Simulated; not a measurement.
ClFGaH$_{2}$NSi

Input file:

```
crystal:
  periodic: [false, false, false]
  atoms:
    - {symbol: Cl, position_ang: [-3.775709, -1.476774, -1.209111]}
    - {symbol: F, position_ang: [-1.047488, -0.255186, -1.105494]}
    - {symbol: Ga, position_ang: [-0.921989, 0.610828, 1.719509]}
    - {symbol: "N", position_ang: [-1.810878, -1.026299, 1.242309]}
    - {symbol: Si, position_ang: [-1.875516, -1.472593, -0.394380]}
    - {symbol: H, position_ang: [-2.291322, -1.593471, 1.941483]}
    - {symbol: H, position_ang: [-1.241646, -2.747493, -0.798792]}
basis:
  gaussian: {orbitals: def2-TZVPD}
magnetization: {spin_polarized: false, initial_magnetization: 0}
hamiltonian: {xc: {name: PBE0}}
output: {forces: true, orbitals: {seedname: orbitals}}
```

Command:

```sh
dft run input.yaml --threads 2 --pin off --max-ram 4350MiB --events-out events.jsonl --progress --plain --runs-dir runs
```

Geometry: r2SCAN-D4/def2-SVP.

The calculation used isolated molecule in a Gaussian basis; Kohn-Sham density functional theory, functional PBE0.

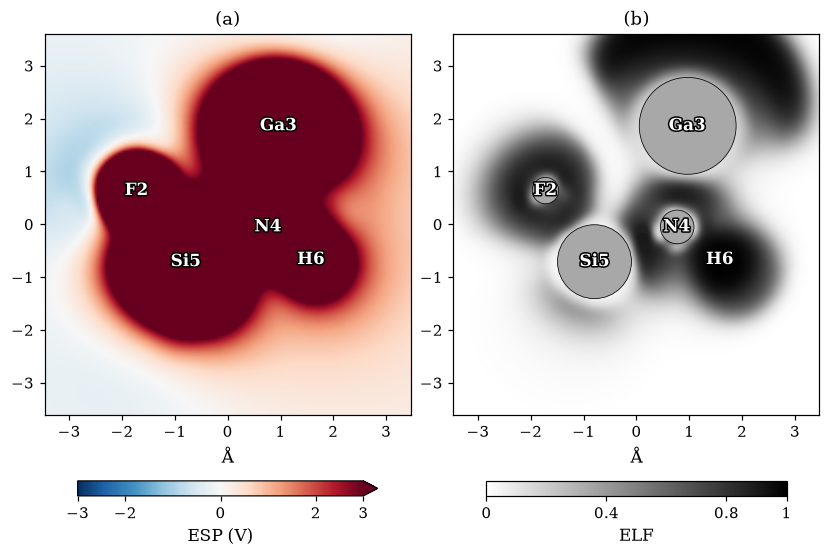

Figure 1. (a) electrostatic potential; (b) ELF on the plane of atoms Ga3, N4 and Si5. Grey discs cover the atomic cores in the ELF map.

### Read the bonding off the picture.

- The plane passes through F, Ga, N, Si and H nuclei.
- Si–F (1.64 Å): the ELF peaks at about 0.85 in the valence shell of F, 0.6 Å from its nucleus, and is about 0.60 at the midpoint.
- Si–N (1.70 Å): the ELF peaks at about 0.90 between the atoms, as expected for a shared but strongly polarised pair.
- Ga–N (1.92 Å): the ELF peaks at about 0.90 in the valence shell of N, 0.6 Å from its nucleus, and is about 0.30 at the midpoint.
- N–H (1.02 Å): the ELF climbs to about 1 towards the hydrogen, as it does in any bond to H; an ordinary covalent bond to hydrogen.
- The ELF also peaks beside F2, away from the bonds: lone-pair regions.
- In this plane, outside the dense part of the molecule, the potential is most negative (−0.9 V) near F2.

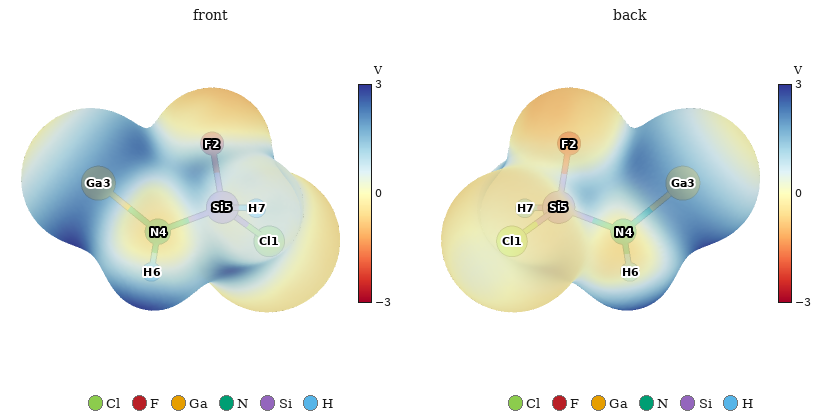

Figure 2. The molecular electrostatic potential painted on the density surface at 0.004 e/bohr³, seen from the front and from behind; the colour scale runs from red (negative) to blue (positive).

### Which sites attract a positive test charge, and which a negative one?

A positive charge is drawn to the negative regions and a negative charge to the positive ones. The most negative region (about −0.9 V) lies over F2, the most positive (about +2.8 V) over Ga3 and H6. Cl1 shows a σ-hole: about +0.3 V at the tip opposite its bond, against about −0.4 V on its flanks.

### How polar is the molecule by this calculation?

Its dipole moment is 2.58 D.

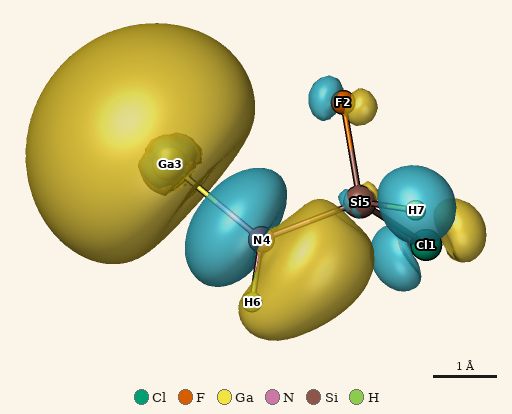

Figure 3. The HOMO at ±0.06 Å⁻³ᐟ² (yellow and cyan are the two phases), seen across its widest extent.

### Describe this orbital and give its energy.

It lies mainly on Ga3 (about 75 %) and N4 (about 20 %). Its energy is −7.09 eV.

Cost: the run behind this (7 atoms in its input) took 6.6 s (wall time) on 2 threads of Intel Xeon 6975P-C (Granite Rapids). The host was shared, and the program was a development build.
